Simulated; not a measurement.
# STM images of three layers of 1T-GeS₂

Constant-current images of three layers of 1T-GeS₂, simulated with PBE-D3(BJ), 24 × 24 k-points in the plane, at a sample bias of −0.8 V and +0.8 V. Heights count from the topmost atom.

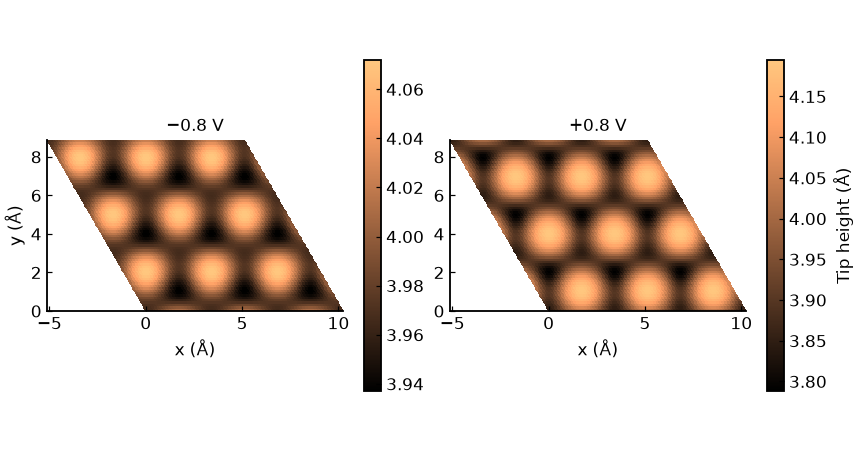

At −0.8 V, where electrons tunnel out of filled states of the sample, the tip stands highest over an S atom of the outermost layer, and its height varies by 0.14 Å. At +0.8 V, where electrons tunnel into empty states of the sample, the tip stands highest between the atoms, and its height varies by 0.41 Å. The images rest on the density of states at the tip's centre (Tersoff–Hamann), without a real tip's shape or forces. Whether such a sheet can be made isn't tested here.

Measured cost: 79 s on 2 threads of Arm Neoverse V2, shared host (SCF and DOS, PBE-D3(BJ), GeS2, 9 atoms, k-mesh 24×24×1, cutoff 420 eV).
